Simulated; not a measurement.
# BCl3H5NSi (SMILES [NH3+][BH2-][Si](Cl)(Cl)Cl): what the fields show

Input file:

```
basis:
  gaussian: {orbitals: def2-SVPD}
crystal:
  periodic: [false, false, false]
  atoms:
    - {symbol: B, position_ang: [0.464316, -2.207193, 0.725742]}
    - {symbol: Cl, position_ang: [-0.806600, -0.192138, 3.060463]}
    - {symbol: Cl, position_ang: [-2.816756, -1.727153, 0.954494]}
    - {symbol: Cl, position_ang: [-1.369388, -3.475146, 3.421734]}
    - {symbol: N, position_ang: [0.354164, -0.877533, -0.188939]}
    - {symbol: Si, position_ang: [-1.029710, -2.002305, 2.023347]}
    - {symbol: H, position_ang: [-0.564247, -0.823119, -0.640085]}
    - {symbol: H, position_ang: [0.461454, -0.032992, 0.380664]}
    - {symbol: H, position_ang: [1.068998, -0.862403, -0.917887]}
    - {symbol: H, position_ang: [0.291023, -3.172277, 0.003380]}
    - {symbol: H, position_ang: [1.546777, -2.190611, 1.283269]}
hamiltonian: {xc: {name: PBE0}}
output: {forces: true, orbitals: {seedname: orbitals}}
```

Run with:

```sh
dft run input.yaml --threads 2 --pin off --max-ram 5220MiB --events-out events.jsonl --progress --plain --runs-dir runs
```

Geometry: PBE0-D4/def2-SVP.

The calculation used isolated molecule in a Gaussian basis; Kohn-Sham density functional theory, functional PBE0.

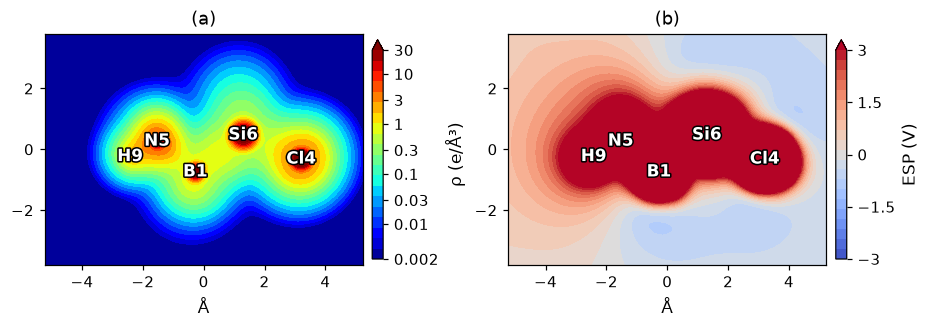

Figure 1. (a) total electron density; (b) electrostatic potential on the plane of atoms B1, Si6 and Cl4.

**Read the bonding off the picture.**

Atoms in the plane: B, Cl, N, Si and H.
B–N (1.62 Å): the density is about 1.2 e/Å³ at the midpoint.
Si–B (1.99 Å): the density is about 0.84 e/Å³ at the midpoint.
Si–Cl (2.06 Å): ρ is about 0.86 e/Å³ halfway.
N–H (1.02 Å): the density is about 2.9 e/Å³ at the midpoint.
In this plane, outside the dense part of the molecule, the potential is most negative (−0.8 V) near H10, which lies off the plane.

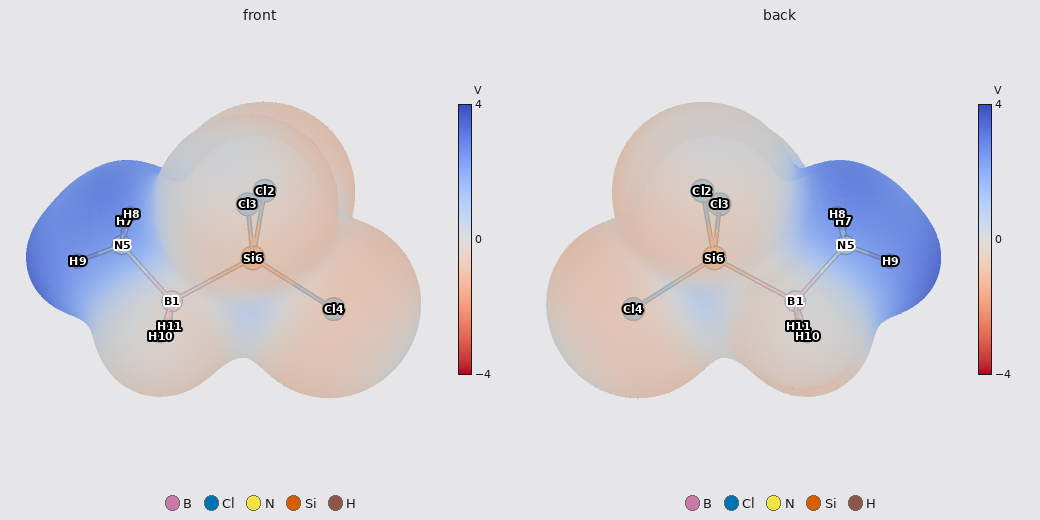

Figure 2. The electrostatic potential painted on the density surface at 0.002 e/bohr³, seen from the front and from behind; red is negative and blue positive.

**Where is the surface potential most negative and most positive?**

The most negative region (about −0.7 V) lies over Cl2, Cl3 and Cl4, the most positive (about +3.2 V) over H9.

**How polar is the molecule by this calculation?**

Its dipole moment is 6.08 D.

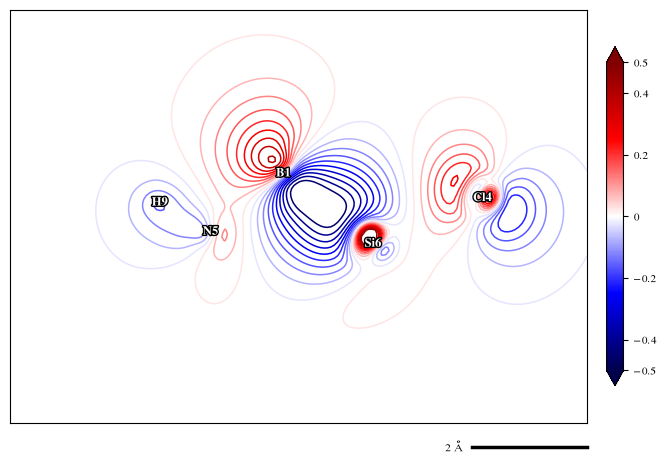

Figure 3. One frontier orbital on the plane of atoms N5, B1 and Si6 (values in Å⁻³ᐟ²; the overall sign is arbitrary).

**Which orbital is it: HOMO or LUMO?**

The HOMO, at −7.81 eV. Its weight (Hirshfeld) is mainly on B1 (about 25 %), Si6 (about 25 %), Cl3 (about 10 %), Cl2 (about 10 %) and Cl4 (about 10 %).

The run behind this (11 atoms in its input) needed 8.1 s of wall time on 2 threads of Arm Neoverse V2. The host was shared, so the time is rough. The program was a development build.
